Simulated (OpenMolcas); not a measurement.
# Multiconfigurational calculation, with input and output: Cu²⁺ complex

- system: Cu²⁺ with 6 ligands (O; octahedron, 2.405 Å), embedded in CaO by model potentials and point charges, whose field is part of the energies.
- method: state-averaged SS-CASPT2, IPEA shift 0.25, sigma2 shift 0.3 hartree, closed shells 3s 3p of the metal and the valence shells of the ligands correlated, active space 9 electrons in the shell 3d, basis ANO-RCC-VTZP on the metal and ANO-RCC-VDZP on the ligands, DKH2 scalar Hamiltonian, spin-orbit coupling by RASSI with atomic mean-field integrals (OpenMolcas)

Summary:

- outcome: converged
- energy of the lowest spin-free term: −2112.42100 hartree
- energy of the lowest spin-orbit level: −2112.42168 hartree
- CASPT2 correlation energy: −1.9788 hartree
- largest spread among components of a term: 85.5 cm⁻¹
- lowest reference weight: 0.695
- hardware: 1 thread of Arm Neoverse V1, 24 GiB of memory available, shared host
- wall time: 28 s
- peak memory: 0.2 GiB

Remarks:

The components of ²T2, which symmetry makes degenerate, are split by 85 cm⁻¹ in CASPT2. This is an artefact; the levels of such states rest on averages and are uncertain by about as much. Caveats: orbital doublet at a regular site, Jahn-Teller distortion not allowed for; with a single d shell and no ligand orbitals active, the ligand field and the g values of a late 3d ion can be well off; the geometry is set by hand, with no relaxation.

The input:
```
&GATEWAY
Basis set
Cu.ANO-RCC-VTZP.
Cu1 0.0 0.0 0.0 Angstrom
End of basis
Basis set
O.ANO-RCC-VDZP.
L1 2.405000 0.000000 0.000000 Angstrom
L2 0.000000 2.405000 0.000000 Angstrom
L3 0.000000 0.000000 2.405000 Angstrom
End of basis
Basis set
Ca.EMB-AIMP.Pascual.13s7p.1s1p.ECP.CaO.
PseudoCharge
* 3 symmetry-unique lattice sites within 7.6 angstrom
End of basis
Basis set
Ca.EMB-AIMP.Pascual.0s.0s.ECP.CaO.
PseudoCharge
* 24 symmetry-unique lattice sites within 7.6 angstrom
End of basis
Basis set
O.EMB-AIMP.Pascual.0s.0s.ECP.CaO.
PseudoCharge
* 31 symmetry-unique lattice sites within 7.6 angstrom
End of basis
Symmetry
XYZ
AngMom=0.0 0.0 0.0
AMFI
RICD
XField
1037 Angstrom 0
* Evjen-weighted lattice charges
&SEWARD
&RASSCF
FileOrb=start.orb
Symmetry=1
Spin=2
nActEl=9 0 0
Inactive=18 21
Ras2=5 0
CIRoot=5 5 1
SDav=5
CIMx=300
Iter=150 100
PrWF=0.3
OrbListing=Nothing
MaxOrb=0
LevShft=1.0
>>> COPY $Project.JobIph JOB001
&RASSI
NrOfJobIphs=1 5
1 2 3 4 5
IphNames
JOB001
EJob
SpinOrbit
DIPRint=1.0
SOCoupling=1000.0
Subsets=2
Property=9
'ANGMOM' 1 'ANGMOM' 2 'ANGMOM' 3 'MLTPL  1' 1 'MLTPL  1' 2 'MLTPL  1' 3
'AMFI' 1 'AMFI' 2 'AMFI' 3
SOProperty=3
'ANGMOM' 1 'ANGMOM' 2 'ANGMOM' 3
>>> COPY JOB001 $Project.JobIph
&CASPT2
Multistate=5 1 2 3 4 5
NoMult
Frozen=5 6
IPEA=0.25
Sig2=0.3
MaxIter=60
WThr=0.0 0.3 0.05
PrWF=0.5
NoMix
```

The file start.orb holds starting orbitals from an earlier step. A driver script formed the levels outside the program, from RASSI's spin-orbit matrix and the CASPT2 energies (for multi-state variants, the effective Hamiltonian), averaged over the components of each term or state. The log and the time are those of the CASPT2 step.

Run as:
```bash
OMP_NUM_THREADS=1 MOLCAS_MEM=2457 MOLCAS_PROJECT=a pymolcas a.inp > a.log  # once for each step of the input, in one work folder
```

The program's output (extracts):
```
--- CASPT2 ---
Orbital specifications:
      -----------------------

      Symmetry species                           1   2
                                                ag  au
      Frozen orbitals                            5   6
      Inactive orbitals                         13  15
      Active orbitals                            5   0
      Secondary orbitals                        61  62
      Deleted orbitals                           0   0
      Number of basis functions                 84  83
Type of calculation                        SS-CASPT2
      Fock operator                              state-specific
      IPEA shift                                 0.25
      Real shift                                 0.00
      Imaginary shift                            0.00
      Sigma^2 regularizer                        0.30
      The input orbitals will be transformed to quasi-canonical
Reference energy:       -2110.4422176011
      E2 (Non-variational):      -1.9787718729
      Shift correction:          -0.0000156778
      E2 (Variational):          -1.9787875507
      Total energy:           -2112.4210051518
      Residual norm:              0.0000002905
      Reference weight:           0.69458
      Contributions to the CASPT2 correlation energy
      Active & Virtual Only:         -0.3546635640
      One Inactive Excited:          -0.3426599167
      Two Inactive Excited:          -1.2814483922
Reference energy:       -2110.4422176011
      E2 (Non-variational):      -1.9787707413
      Shift correction:          -0.0000156776
      E2 (Variational):          -1.9787864189
      Total energy:           -2112.4210040199
      Residual norm:              0.0000002820
      Reference weight:           0.69458
      Contributions to the CASPT2 correlation energy
      Active & Virtual Only:         -0.3546622727
      One Inactive Excited:          -0.3426601701
      Two Inactive Excited:          -1.2814482985
::    CASPT2 Root  1     Total energy:  -2112.42100515
::    CASPT2 Root  2     Total energy:  -2112.42100402
::    CASPT2 Root  3     Total energy:  -2112.39334405
::    CASPT2 Root  4     Total energy:  -2112.39373344
::    CASPT2 Root  5     Total energy:  -2112.39371006
```

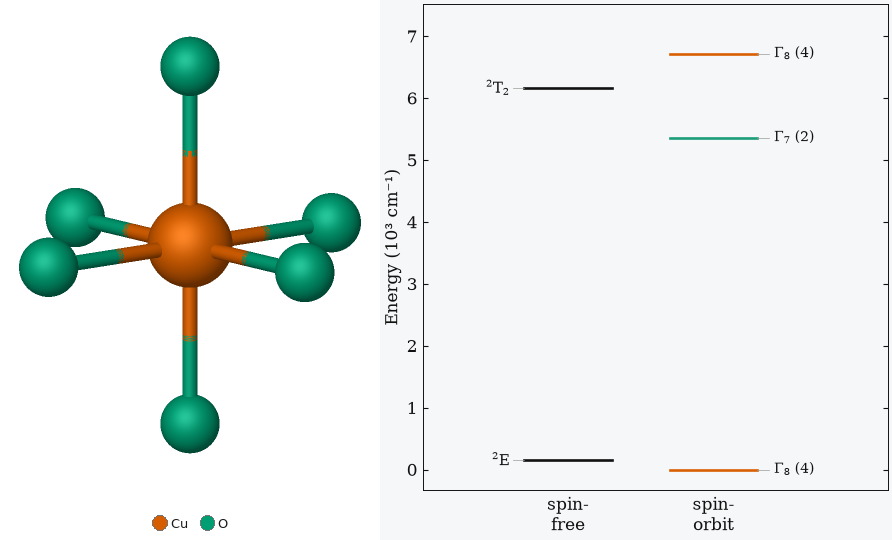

Figure 1. Cu²⁺ (3d⁹) as a dopant in CaO, a cluster with its 6 nearest O²⁻ at 2.405 Å (octahedron) embedded in model potentials and point charges; the geometry was set, not optimised, and its levels. Labels give the representation in O, Td, D4 or D3 as the site allows (double group for half-integer spin) where it could be assigned and, in brackets, the degeneracy; spin-free states, where drawn, share the zero of the spin-orbit levels. The ground level is Γ₈, 4-fold degenerate, 100 % from states of spin multiplicity 2. The next level lies at 5,360 cm⁻¹ (Γ₇). The lowest spin-free state is ²E, from the free-ion D term; of the same spin there follows at 6,020 cm⁻¹ (²T₂) above it. A ligand-field fit to the spin-free states gives |10Dq| = 6,020 cm⁻¹.
